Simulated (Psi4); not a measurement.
# TPSS/def2-TZVP (core potential, sweep point 3) run of RbF (SMILES [F][Rb])

What is the energy change on altering one bond length of RbF at TPSS/def2-TZVP (core potential, sweep point 3)? The job is set up through a Python script.

Program for the calculation: Psi4 1.11.

### 1 The structure to begin with

RbF has 2 atoms, charge 0, and is taken as a singlet. As SMILES, `[F][Rb]`. The shape is that of a PBE0-D4/def2-TZVP optimisation.

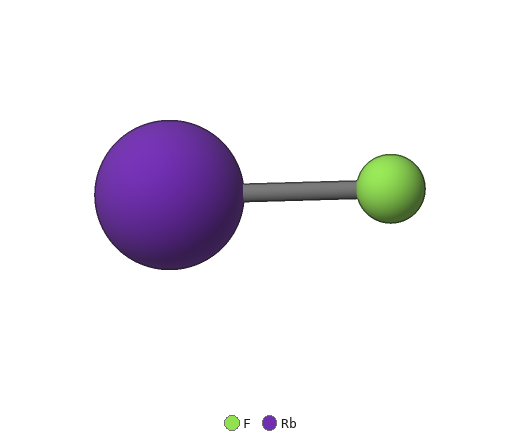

Viewed from a chosen angle; fluorine green, rubidium purple.

### 2 The energy at TPSS/def2-TZVP (core potential, sweep point 3)

File job.py:

```python
import psi4

psi4.set_memory('1600 MB')
psi4.set_num_threads(1)
psi4.core.set_output_file('psi4.out', False)

geom = psi4.geometry("""
0 1
F      0.000000     0.000000    -0.070970
Rb     0.000000     0.000000     2.268560
symmetry c1
""")

psi4.set_options(dict(basis='def2-TZVP', puream=True, scf_type='pk', dft_radial_points=99, dft_spherical_points=590))

E, wfn = psi4.energy('tpss', molecule=geom, return_wfn=True)
print('E =', round(E, 9))
```

On the command line:

```sh
$ python job.py
```

psi4.out:

```text
[...]
    !!!  WARNING: ECP capability is in beta. Please check occupations closely.  !!!
[...]
  Running in c1 symmetry.
[...]
  Nuclear repulsion =   18.321352606835564
[...]
  Multiplicity = 1
[...]
  Nalpha       = 9
  Nbeta        = 9
[...]
    Number of basis functions: 64
[...]
   @RKS iter   1:  -123.84191130664446   -5.58931e-01   1.11713e-02 ADIIS/DIIS
[...]
   @RKS iter   8:  -124.03338285191870   -8.64967e-07   6.40202e-07 DIIS
[...]
    Orbital Energies [Eh]
    ---------------------
    Doubly Occupied:
       1A    -24.183507     2A     -1.183230     3A     -0.858937
       4A     -0.578778     5A     -0.578778     6A     -0.562720
       7A     -0.162078     8A     -0.162078     9A     -0.161140
[...]
  @RKS Final Energy:  -124.03338285191870
   => Energetics <=
    Nuclear Repulsion Energy =             18.3213526068355641
    One-Electron Energy =                -218.0596776335161735
    Two-Electron Energy =                  90.0119859589167532
    DFT Exchange-Correlation Energy =     -14.3070437841548497
    Empirical Dispersion Energy =           0.0000000000000000
    VV10 Nonlocal Energy =                  0.0000000000000000
    Total Energy =                       -124.0333828519187023
[...]
 Multipole Moments:
 ------------------------------------------------------------------------------------
     Multipole            Electronic (a.u.)      Nuclear  (a.u.)        Total (a.u.)
 ------------------------------------------------------------------------------------
 L = 1.  Multiply by 2.5417464519 to convert [e a0] to [Debye]
 Dipole X            :          0.0000000            0.0000000            0.0000000
 Dipole Y            :         -0.0000000            0.0000000           -0.0000000
 Dipole Z            :         28.6611736          -25.2397745            3.4213991
 Magnitude           :                                                    3.4213991
[...]
```

Standard output:

```text
E = -124.033382852
```

It took 11 s on 1 thread of Intel Xeon at 2.70GHz, shared host; peak memory 0.67 GiB.

### 3 The distorted shape

File job.py:

```python
import psi4

psi4.set_memory(1600000000)
psi4.set_num_threads(1)
psi4.core.set_output_file('psi4.out', False)

m = psi4.geometry("""
0 1
F      0.000000     0.000000    -0.538840
Rb     0.000000     0.000000     2.268560
symmetry c1
""")

options = {'basis': 'def2-TZVP', 'reference': 'rks', 'puream': True, 'scf_type': 'pk', 'dft_radial_points': 99, 'dft_spherical_points': 590}
psi4.set_options(options)

e_tot, wfn = psi4.energy("tpss", molecule=m, return_wfn=True)
print(f'total energy {e_tot:.8f} hartree = {e_tot * 27.211386:.5f} eV')
for k, v in sorted(psi4.core.scalar_variables().items()):
    print(f'{k:45s} {v:18.10f}')
```

On the command line:

```sh
$ python job.py
```

psi4.out:

```text
[...]
    !!!  WARNING: ECP capability is in beta. Please check occupations closely.  !!!
[...]
  Running in c1 symmetry.
[...]
  Nuclear repulsion =   15.267989621810221
[...]
  Multiplicity = 1
[...]
  Nalpha       = 9
  Nbeta        = 9
[...]
    Number of basis functions: 64
[...]
   @RKS iter   1:  -123.82594867691869   -5.79542e-01   1.11134e-02 ADIIS/DIIS
[...]
   @RKS iter   9:  -124.01769475382541   -4.14301e-08   2.62593e-07 DIIS
[...]
    Orbital Energies [Eh]
    ---------------------
    Doubly Occupied:
       1A    -24.163425     2A     -1.214836     3A     -0.827340
       4A     -0.608572     5A     -0.608572     6A     -0.596982
       7A     -0.140623     8A     -0.133068     9A     -0.133068
[...]
  @RKS Final Energy:  -124.01769475382541
   => Energetics <=
    Nuclear Repulsion Energy =             15.2679896218102211
    One-Electron Energy =                -211.9540241605087658
    Two-Electron Energy =                  86.9374224353780392
    DFT Exchange-Correlation Energy =     -14.2690826505049007
    Empirical Dispersion Energy =           0.0000000000000000
    VV10 Nonlocal Energy =                  0.0000000000000000
    Total Energy =                       -124.0176947538254097
[...]
 Multipole Moments:
 ------------------------------------------------------------------------------------
     Multipole            Electronic (a.u.)      Nuclear  (a.u.)        Total (a.u.)
 ------------------------------------------------------------------------------------
 L = 1.  Multiply by 2.5417464519 to convert [e a0] to [Debye]
 Dipole X            :          0.0000000            0.0000000            0.0000000
 Dipole Y            :          0.0000000            0.0000000            0.0000000
 Dipole Z            :         34.6045692          -30.2873410            4.3172282
 Magnitude           :                                                    4.3172282
[...]
```

Standard output:

```text
total energy -124.01769475 hartree = -3374.69336 eV
CURRENT ENERGY                                   -124.0176947538
CURRENT REFERENCE ENERGY                         -124.0176947538
DD SOLVATION ENERGY                                 0.0000000000
DFT FUNCTIONAL TOTAL ENERGY                      -124.0176947538
DFT TOTAL ENERGY                                 -124.0176947538
DFT VV10 ENERGY                                     0.0000000000
DFT XC ENERGY                                     -14.2690826505
GRID ELECTRONS ALPHA                                8.9999988265
GRID ELECTRONS BETA                                 8.9999988265
GRID ELECTRONS TOTAL                               17.9999976531
NUCLEAR REPULSION ENERGY                           15.2679896218
ONE-ELECTRON ENERGY                              -211.9540241605
PCM POLARIZATION ENERGY                             0.0000000000
PE ENERGY                                           0.0000000000
SCF ITERATION ENERGY                             -124.0176947538
SCF ITERATIONS                                      9.0000000000
SCF TOTAL ENERGY                                 -124.0176947538
TWO-ELECTRON ENERGY                                86.9374224354
XC GRID RADIAL POINTS                              99.0000000000
XC GRID SPHERICAL POINTS                          590.0000000000
XC GRID TOTAL POINTS                           112657.0000000000
```

Wall time 9 s (1 thread of Intel Xeon at 2.70GHz, shared host); peak memory 0.67 GiB.

### 4 What came out

Level: TPSS/def2-TZVP (core potential, sweep point 3).

| quantity | value |
| --- | --- |
| first shape: total energy | -124.03338 Eh |
| first shape: dipole moment | 8.70 D |
| first shape: HOMO energy | -4.38 eV |
| first shape: LUMO energy | -1.51 eV |
| first shape: HOMO–LUMO gap | 2.88 eV |
| distorted shape: total energy | -124.01769 Eh |
| distorted shape: dipole moment | 10.97 D |
| distorted shape: HOMO energy | -3.62 eV |
| distorted shape: LUMO energy | -1.88 eV |
| distorted shape: HOMO–LUMO gap | 1.74 eV |
| energy change with the F1–Rb2 bond stretched from 2.340 to 2.807 Å | 0.427 eV |

**Reading.** With the F1–Rb2 bond stretched from 2.340 to 2.807 Å the energy rises by 0.43 eV (9.8 kcal/mol). The first shape isn't relaxed at this level, so the change isn't measured from a minimum.
